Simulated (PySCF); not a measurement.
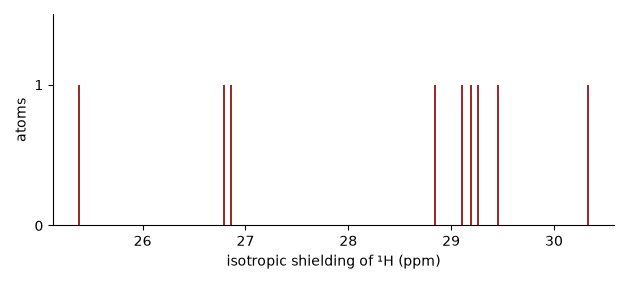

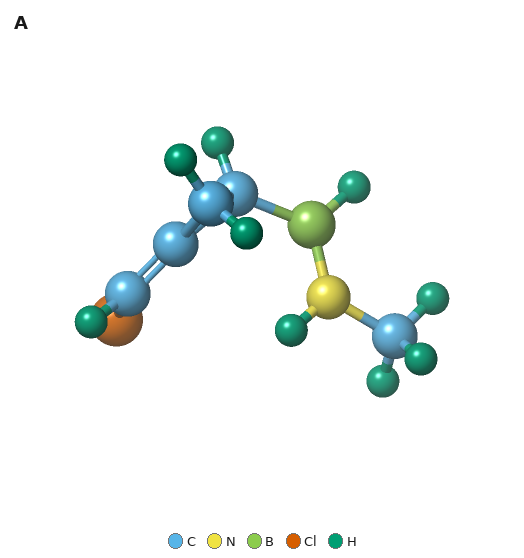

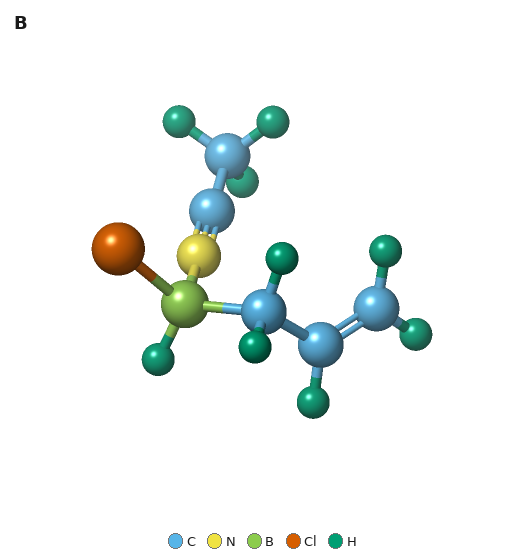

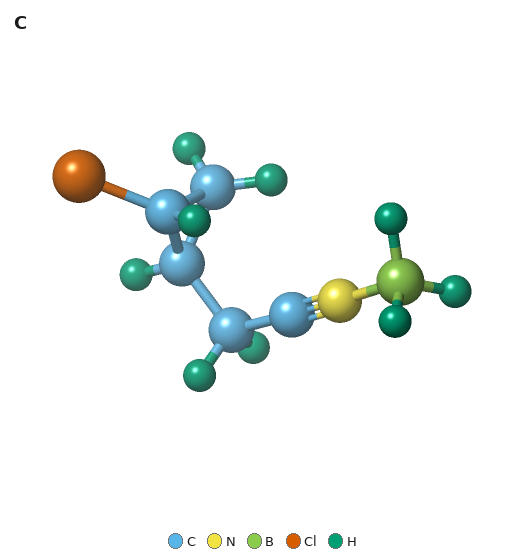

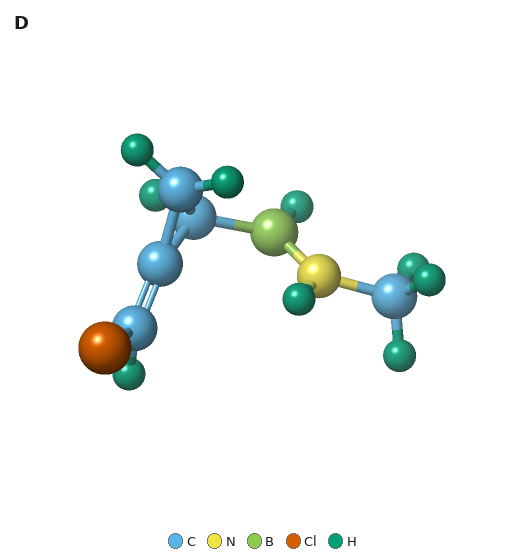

The sticks are computed shieldings of one of the molecules, for one fixed geometry (GFN2-xTB) with near-equal lines merged to their mean. Low shielding means a high chemical shift. Method: GIAO PBE0/pcSseg-1 NMR shielding, non-relativistic, gas phase (PySCF 2.14.0).

Question: Match the spectrum to a structure.

Answer: B, `C=CC[B@@H-](Cl)[N+]#CC`. Its 9 H atoms give lines at 25.38, 26.79, 26.86, 28.84, 29.11, 29.19, 29.26, 29.46, 30.33 ppm.

The geometry is semi-empirical. Around B such bond lengths and angles can be off by a tenth of an ångström or more and by several degrees, and values that hang on the shape move with them.

Timing: 4 timed runs behind this (PBE0/pcSseg-1 NMR shielding; inputs of 17 atoms) took 28 to 36 s of wall time each, on one thread of Arm Neoverse V1. The hosts were shared, so the times are rough.
